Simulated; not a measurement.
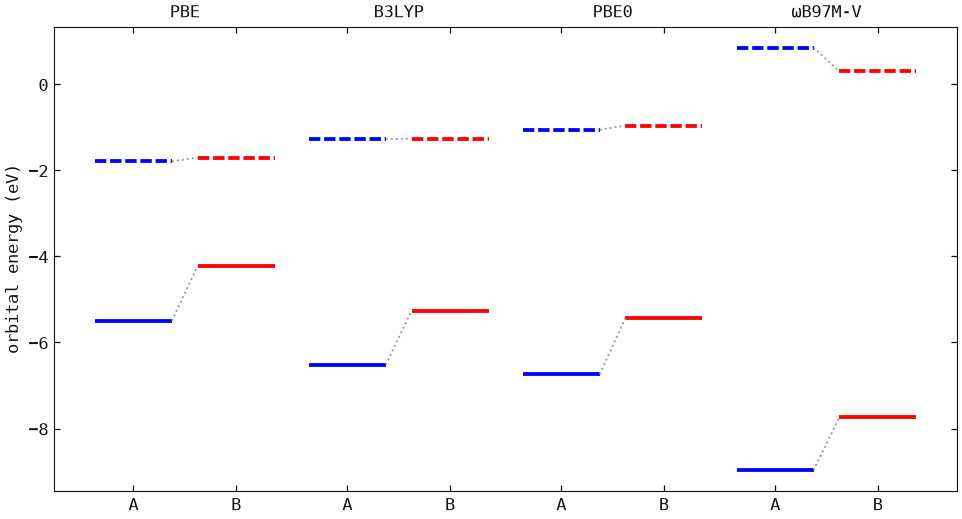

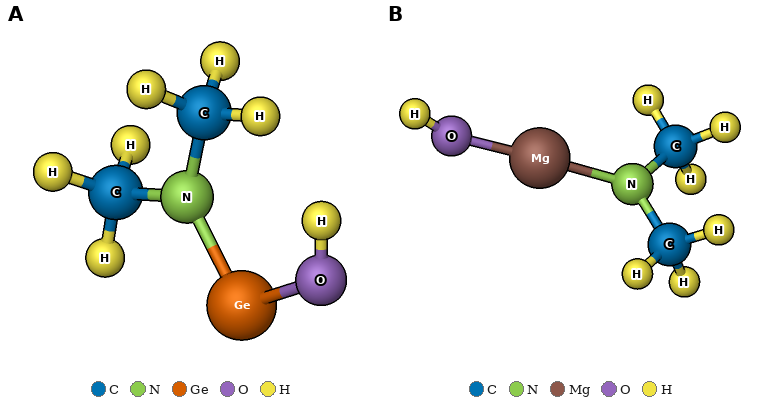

One change: A, C₂H₇GeNO (SMILES C[N](C)[Ge][OH]), becomes B, C₂H₇MgNO (SMILES C[N](C)[Mg][OH]). GeHO (bound through Ge) on N is replaced by MgHO (bound through Mg). HOMO (solid) and LUMO (dashed) computed in def2-TZVPP at PBE0-D4/def2-TZVP geometries, both minima by their frequencies, gas phase. Empty levels above zero depend strongly on the basis.

### What does the change do to HOMO and LUMO?

PBE: the HOMO rises by 1.28 eV, the LUMO rises by 0.09 eV, and the separation goes from 3.70 to 2.51 eV. B3LYP: the HOMO rises by 1.26 eV, the LUMO hardly moves, and the separation goes from 5.25 to 4.00 eV. PBE0: the HOMO rises by 1.30 eV, the LUMO rises by 0.09 eV, and the separation goes from 5.68 to 4.47 eV. ωB97M-V: the HOMO rises by 1.23 eV, the LUMO falls by 0.55 eV, and the separation goes from 9.82 to 8.04 eV.

### Do the functionals agree on the effect?

Not on every direction; the HOMO shift lies between 1.23 and 1.30 eV and the LUMO shift between −0.55 and 0.09 eV, while the separations themselves differ by up to 6.1 eV between functionals.

Known limits of this run: one conformer of each flexible molecule.
